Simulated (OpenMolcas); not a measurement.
# Single-point calculation, with input and output: CuNH4 (part 1 of 2)

CuNH4 (Cu(NH3)H), computed with MC-PDFT (tLSDA)/ANO-RCC-VDZP, DKH2 (OpenMolcas 26.06).

The geometry comes from this level: GFN2-xTB.

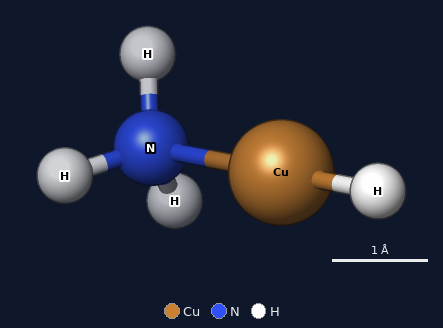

Figure 1. The structure (ball-and-stick view, seen at a tilt). Sticks mark near contacts.

## Input file
```
&GATEWAY
 XBAS
 Cu.ANO-RCC-VDZP
 N.ANO-RCC-VDZP
 H.ANO-RCC-VDZP
 End of Basis
 ZMAT
 Cu1
 N2 1 1.969313
 H3 2 1.018021 1 109.68925
 H4 2 1.018133 3 109.60388 1 119.36801
 H5 2 1.018009 3 109.62651 4 120.39918
 H6 1 1.445895 4 156.5754 2 -179.27025
 End of ZMAT

&SEWARD
 RELATIVISTIC=R02E00

&RASSCF
 FILEORB=$CurrDir/step2.RasOrb
 SPIN=1
 NACTEL=10 0 0
 INACTIVE=15
 RAS2=5
 ORBLISTING=Few
 ORBAPPEAR=Compact
 XMSI

&MCPDFT
 KSDFT=T:LSDA
 MSPDFT
```

Launched with:
```bash
export MOLCAS_MEM=1860
pymolcas step7.inp > step7.log
```

## The program's output
```
--- Start Module: gateway ---

                                              &GATEWAY

                       available to each process: 1.9 GB of memory, 1 thread

++    Symmetry information:
      ---------------------

                    Character Table for C1

                             E
                    a        1  x, y, xy, Rz, z, xz, Ry, yz, Rx, I
--

++    Basis set information:
      ----------------------

      Basis set label: CU.ANO-RCC...5S4P2D1F.

      Electronic valence basis set:
      ------------------
      Associated Effective Charge  29.000000 au
      Associated Actual Charge     29.000000 au
      Nuclear Model: Point charge

      Shell  nPrim  nBasis  Cartesian Spherical Contaminant
         s      21       5        X
         p      15       4        X
         d      10       2                 X
         f       6       1                 X

      Basis set label: N.ANO-RCC...3S2P1D.

      Electronic valence basis set:
      ------------------
      Associated Effective Charge   7.000000 au
      Associated Actual Charge      7.000000 au
      Nuclear Model: Point charge

      Shell  nPrim  nBasis  Cartesian Spherical Contaminant
         s      14       3        X
         p       9       2        X
         d       4       1                 X

      Basis set label: H.ANO-RCC...2S1P.

      Electronic valence basis set:
      ------------------
      Associated Effective Charge   1.000000 au
      Associated Actual Charge      1.000000 au
      Nuclear Model: Point charge

      Shell  nPrim  nBasis  Cartesian Spherical Contaminant
         s       8       2        X
         p       4       1        X
--

++    Molecular structure info:
      -------------------------

                    ************************************************
                    **** Cartesian Coordinates / bohr, angstrom ****
                    ************************************************

     Center  Label                x              y              z                     x              y              z
        1      CU1              0.000000       0.000000       0.000000              0.000000       0.000000       0.000000
        2      N2               0.000000       0.000000       3.721462              0.000000       0.000000       1.969313
        3      H3               1.811305       0.000000       4.369620              0.958501       0.000000       2.312303
        4      H4              -0.907263      -1.579543       4.340868             -0.480103      -0.835858       2.297089
        5      H5              -0.915780       1.565537       4.362779             -0.484610       0.828446       2.308683
        6      H6              -0.027636      -0.020339      -2.732130             -0.014625      -0.010763      -1.445781

                    ***************************************
                    *    InterNuclear Distances / bohr    *
                    ***************************************

               1 CU1           2 N2            3 H3            4 H4            5 H5            6 H6
    1 CU1      0.000000
    2 N2       3.721462        0.000000
    3 H3       4.730159        1.923781        0.000000
    4 H4       4.707571        1.923993        3.144264        0.000000
    5 H5       4.724764        1.923758        3.144510        3.145168        0.000000
    6 H6       2.732346        6.453684        7.336005        7.296038        7.324038        0.000000

                    *******************************************
                    *    InterNuclear Distances / angstrom    *
                    *******************************************

               1 CU1           2 N2            3 H3            4 H4            5 H5            6 H6
    1 CU1      0.000000
    2 N2       1.969313        0.000000
    3 H3       2.503092        1.018021        0.000000
    4 H4       2.491139        1.018133        1.663873        0.000000
    5 H5       2.500238        1.018009        1.664003        1.664351        0.000000
    6 H6       1.445895        3.415142        3.882047        3.860897        3.875714        0.000000

                    **************************************
                    *    Valence Bond Angles / degree    *
                    **************************************
                          Atom centers                 Phi
                      3 H3       2 N2       4 H4       109.60
                      3 H3       2 N2       5 H5       109.63
                      4 H4       2 N2       5 H5       109.65
--

            Nuclear Potential Energy             96.95528924 au

--- Stop Module: gateway /rc=_RC_ALL_IS_WELL_ ---

--- Start Module: seward ---

                                              &SEWARD

                       available to each process: 1.9 GB of memory, 1 thread

               SEWARD will generate:
                  Multipole Moment integrals up to order  2
                  Kinetic Energy integrals
                  Nuclear Attraction integrals (point charge)
                  One-Electron Hamiltonian integrals
                  Velocity integrals
                  Relativistic Douglas-Kroll-Hess integrals:
                    - Parametrization         : EXP
                    - DKH order of Hamiltonian: 2
                    - DKH order of Properties : 0
                         - multipole moment operators
                         - electric potential operators
                         - contact operators
                  Orbital angular momentum around ( -0.0005  -0.0004   0.7724 )
                  Velocity quadrupole around ( -0.0005  -0.0004   0.7724 )
                  Atomic mean-field integrals
                  Two-Electron Repulsion integrals

                   Integrals are discarded if absolute value <: 1.00E-14
                   Integral cutoff threshold is set to       <: 1.00E-16

            Nuclear Potential Energy             96.95528924 au

      Basis set specifications :
      Symmetry species         a
      Basis functions           68

--- Stop Module: seward /rc=_RC_ALL_IS_WELL_ ---
--- Module seward spent 9 seconds ---

--- Start Module: rasscf ---

                                              &RASSCF

                       available to each process: 1.9 GB of memory, 1 thread

      Header of the ONEINT file:
      --------------------------

      OrdInt status: non-squared

      Cartesian coordinates in angstrom:
      -----------------------------------------------------
      No.  Label        X            Y            Z
      -----------------------------------------------------
       1   CU1        0.00000000   0.00000000   0.00000000
       2   N2         0.00000000   0.00000000   1.96931300
       3   H3         0.95850116   0.00000000   2.31230322
       4   H4        -0.48010276  -0.83585842   2.29708860
       5   H5        -0.48460987   0.82844640   2.30868325
       6   H6        -0.01462458  -0.01076299  -1.44578098
      -----------------------------------------------------
      Nuclear repulsion energy =   96.95528924

++    Wave function specifications:
      -----------------------------

      Number of closed shell electrons          30
      Number of electrons in active shells      10
      Max number of holes in RAS1 space          0
      Max nr of electrons in RAS3 space          0
      Number of inactive orbitals               15
      Number of active orbitals                  5
      Number of secondary orbitals              48
      Spin quantum number                      0.0
      State symmetry                             1
--

++    Orbital specifications:
      -----------------------

      Symmetry species                           1
                                                 a
      Frozen orbitals                            0
      Inactive orbitals                         15
      Active orbitals                            5
      RAS1 orbitals                              0
      RAS2 orbitals                              5
      RAS3 orbitals                              0
      Secondary orbitals                        48
      Deleted orbitals                           0
      Number of basis functions                 68
--

++    CI expansion specifications:
      ----------------------------

      Number of CSFs                             1
      Number of spin combinations                1
      Number of determinants                     1
      Number of root(s) required                 1
      Root chosen for geometry opt.              1
      CI root used                               1

      highest root included in the CI            1
      max. size of the explicit Hamiltonian      1
--

++    Optimization specifications:
      ----------------------------

      RASSCF algorithm: Conventional
      Maximum number of macro iterations       200
      Maximum number of SX iterations          100
      Threshold for RASSCF energy            1.000E-08
      Threshold for max MO rotation          1.000E-01
      Threshold for max BLB element          1.000E-04
      Level shift parameter                  5.000E-01
      Make Quasi-Newton update
--

      The MO-coefficients are taken from the file:
      step2.RasOrb
      Title: RASSCF average (pseudo-natural) orbitals

      Total molecular charge    0.00

      ************************************************************************************************************************
      *                                            Wave function control section                                             *
      ************************************************************************************************************************

                                         RASSCF iterations: Energy and convergence statistics
                                         ----------------------------------------------------

          iter iter root      energy       change     param      element    value   shift minimum  type update hh:mm:ss
 Nr of preliminary CI iterations:   1
      Total energies have been shifted. Add                -1000.00 au
        1   1    3    1  -709.95241263    0.00E+00  -2.26E-06   19  27 1 -5.40E-06   0.50   0.00    SX    NO    0:00:00
        2   1    2    1  -709.95241263   -1.45E-10  -2.19E-06   19  27 1 -5.25E-06   0.50   0.00    SX    NO    0:00:00
        3   1    2    1  -709.95241263   -4.41E-11  -8.27E-07   17  45 1  3.90E-06   0.50   0.00    SX    NO    0:00:00
        4   1    2    1  -709.95241263   -1.48E-11  -1.17E-06    8  61 1 -3.61E-06   0.50   0.00    SX    NO    0:00:00
      Convergence after  4 iterations
        5   1    2    1  -709.95241263   -1.00E-11  -1.17E-06   17  45 1  3.54E-06   0.50   0.00    SX    NO    0:00:00

 =======================================================================

           Do_Rotate.txt is found in scratch directory.
           Following properties are for XMS intermediate states.

 =======================================================================

      ************************************************************************************************************************
                                                      Wave function printout:
                       occupation of active orbitals, and spin coupling of open shells (u,d: Spin up or down)
      ************************************************************************************************************************

      Note: transformation to natural orbitals
      has been made, which may change the order of the CSFs.

      printout of CI-coefficients larger than  0.05 for root  1
      energy=   -1709.952413
      conf/sym  11111     Coeff  Weight
             1  22222   1.00000 1.00000

      Natural orbitals and occupation numbers for root  1
      sym 1:   2.000000   2.000000   2.000000   2.000000   2.000000

      ************************************************************************************************************************
      *                                                    Final results                                                     *
      ************************************************************************************************************************

++    Final optimization conditions:
      ------------------------------

      Average CI energy                           -1709.95241263
      RASSCF energy for state  1                  -1709.95241263
      Super-CI energy                                -0.00000000
      RASSCF energy change                           -0.00000000
      Max change in MO coefficients               2.159E-06
      Max non-diagonal density matrix element    -1.174E-06
      Maximum BLB matrix element                  3.536E-06
      (orbital pair  17,  45 in symmetry   1)
      Norm of electronic gradient            1.229E-05
--

      Final state energy(ies):
      ------------------------

::    RASSCF root number  1 Total energy:  -1709.95241263

++    Molecular orbitals:
      -------------------

      Pseudonatural active orbitals and approximate occupation numbers

      MOLECULAR ORBITALS FOR SYMMETRY SPECIES 1: a
```

Timing: the OpenMolcas run behind this (6 atoms in its input) took 13 s of wall time on one thread of Intel Xeon Platinum 8375C (Ice Lake). The host was shared with other jobs.
